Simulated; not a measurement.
# CH3AlF2 (SMILES [CH3][Al]([F])[F]): what the fields show

The calculation's input:

```
crystal:
  periodic: [false, false, false]
  atoms:
    - {symbol: C, position_ang: [0.844935, 0.096574, 0.346896]}
    - {symbol: Al, position_ang: [-0.670012, -0.656295, -0.574330]}
    - {symbol: F, position_ang: [-2.100690, -0.979288, 0.200652]}
    - {symbol: F, position_ang: [-0.640769, -1.007333, -2.195296]}
    - {symbol: H, position_ang: [1.786941, -0.097039, -0.187756]}
    - {symbol: H, position_ang: [0.728371, 1.190066, 0.429634]}
    - {symbol: H, position_ang: [0.930383, -0.298626, 1.370849]}
basis:
  gaussian:
    orbitals: def2-TZVPD
hamiltonian:
  xc: pbe0
output:
  forces: true
  orbitals: {seedname: orbitals}
```

Launched as:

```sh
dft run input.yaml --threads 1 --pin off --max-ram 2610MiB --events-out events.jsonl --progress --plain --runs-dir runs
```

Geometry: PBE0-D3(BJ)/def2-SVP.

Level of theory: isolated molecule in a Gaussian basis; Kohn-Sham density functional theory, functional PBE0.

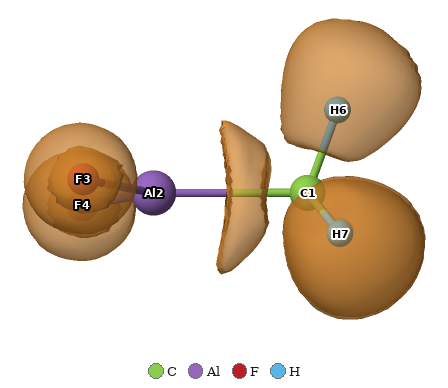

Figure 1. Isosurface of the ELF at 0.8 (orange), seen from one side. Core shells and regions of very low density are left out.

Where are the electrons localised?

Answer. The surface consists of one region between bonded Al–C atoms (shared pairs), three regions around hydrogen nuclei and two regions wrapped around F (the valence shell of each). Profiles from the grid: Al–F (1.66 Å): the ELF peaks at about 0.85 in the valence shell of F, 0.6 Å from its nucleus, and is about 0.25 at the midpoint. C–Al (1.93 Å): the ELF peaks at about 0.95 between the atoms: a shared but strongly polarised pair.

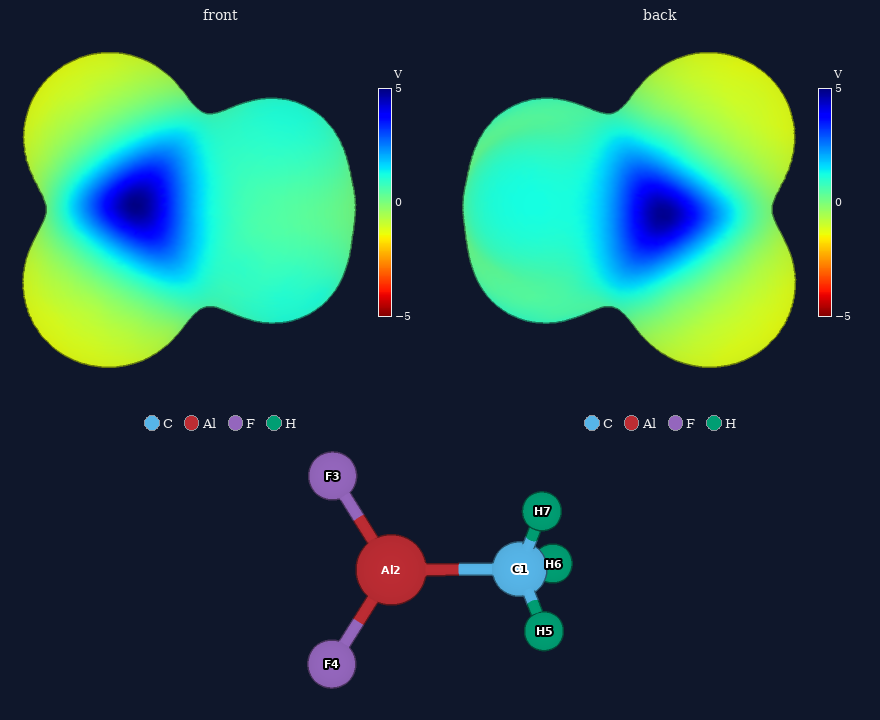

Figure 2. The electrostatic potential painted on the density surface at 0.002 e/bohr³, seen from the front and from behind; red is negative and blue positive. The bare structure is drawn below in the same view.

Describe the electrostatic potential map.

Answer. The most negative region (about −1.3 V) lies over F3 and F4, the most positive (about +4.7 V) over Al2.

How polar is the molecule by this calculation?

Answer. Its dipole moment is 2.43 D.

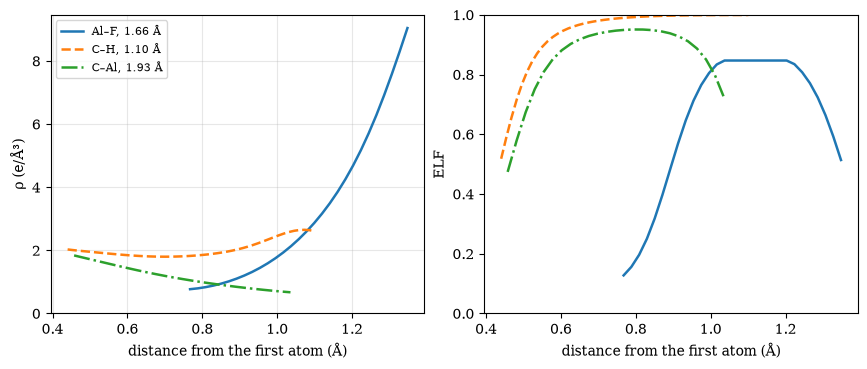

Figure 3. Total electron density and ELF along straight lines between neighbouring atoms. The curves leave out the atomic cores.

Compare the contacts.

Answer. Al–F (1.66 Å): ρ is about 0.88 e/Å³ halfway; the ELF peaks at about 0.85 in the valence shell of F, 0.6 Å from its nucleus, and is about 0.25 at the midpoint.
C–H (1.10 Å): the density is about 1.9 e/Å³ at the midpoint; the ELF climbs to about 1 towards the hydrogen, as it does in any bond to H: an ordinary covalent bond to hydrogen.
C–Al (1.93 Å): the density is about 0.75 e/Å³ at the midpoint; the ELF peaks at about 0.95 between the atoms: a polar covalent bond.

The run behind this (7 atoms in its input) took 7.8 s of wall time on one thread of Arm Neoverse V1. The host was shared, and the program was a development build.
